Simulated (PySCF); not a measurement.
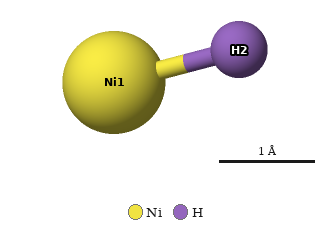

The structure (ball-and-stick view, seen at a tilt; atoms are numbered from 1 in the order of the input). Sticks mark near contacts.

## EPR calculation, with input and output: NiH

NiH, multiplicity 2, computed with UKS HF, def2-TZVP-core on Ni, pcH-1 on H, non-relativistic, mean-field spin-orbit, GIAO (PySCF 2.14.0).

The run did not end well.

What the program printed:
```
starts in def2-SVP, energy above the lowest (Eh): 0.00000 0.00000 0.00000
UKS, final grid
  cycle   1  E = -1488.35583950  |g| = 2.06e+01
  cycle   2  E = -1461.07607199  |g| = 1.32e+01
  cycle   3  E = -1495.88351194  |g| = 8.64e+00
  cycle   4  E = -1506.01248009  |g| = 2.00e+00
  cycle   5  E = -1506.27407985  |g| = 2.37e+00
  cycle   6  E = -1507.12559531  |g| = 8.55e-01
  cycle   7  E = -1507.28270274  |g| = 2.37e-01
  cycle   8  E = -1507.32379431  |g| = 8.05e-02
  cycle   9  E = -1507.34043978  |g| = 3.78e-02
  cycle  10  E = -1507.34239665  |g| = 1.46e-02
[... 149 cycles left out ...]
  cycle  51  E = -1507.34234745  |g| = 4.26e-04
  cycle  52  E = -1507.34234796  |g| = 4.24e-04
  cycle  53  E = -1507.34234831  |g| = 4.24e-04
  cycle  54  E = -1507.34234836  |g| = 4.24e-04
  cycle  55  E = -1507.34234786  |g| = 4.23e-04
  cycle  56  E = -1507.34234448  |g| = 4.15e-04
  cycle  57  E = -1507.34232561  |g| = 4.93e-04
  cycle  58  E = -1507.34232274  |g| = 4.89e-04
  cycle  59  E = -1507.34232390  |g| = 4.52e-04
  cycle  60  E = -1507.34232090  |g| = 4.83e-04
E = -1507.34232090 Eh   <S^2> = 0.7677 (exact 0.7500)
```

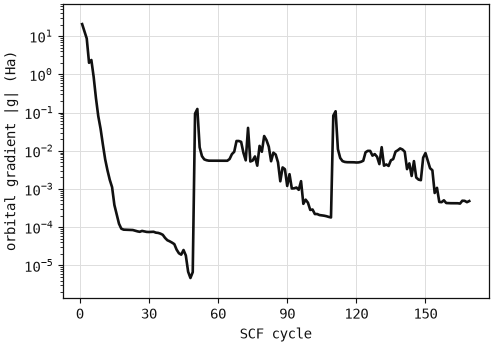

Convergence of the self-consistent field: orbital gradient |g| against the SCF cycle. All cycles printed in the log are drawn one after another.

This output came from the following input.

The input:
```
{"job": {"kind": "epr", "xc": "HF"}, "charge": 0, "multiplicity": 2}
Ni     0.750559    -0.079730     0.006159
H     -0.700839    -0.007980    -0.028379
```

The first line tells a small driver script what to run in PySCF; the rest is the geometry in Å.

Run as:
```bash
OMP_NUM_THREADS=1 python <driver script> task.json out
```

Outcome:

| quantity | value |
| --- | --- |
| outcome | not converged |
| total energy | −1507.342321 hartree |
| ⟨S²⟩ | 0.768 |
| hardware | 1 CPU thread, shared host |
| wall time | 20 s |
| peak memory | 0.39 GiB |

Diagnosis:

The run did not converge. At least one of its steps failed, so the values that rest on that step are not results.

Hardware: one thread of Arm Neoverse V1. The machine was shared with other jobs.
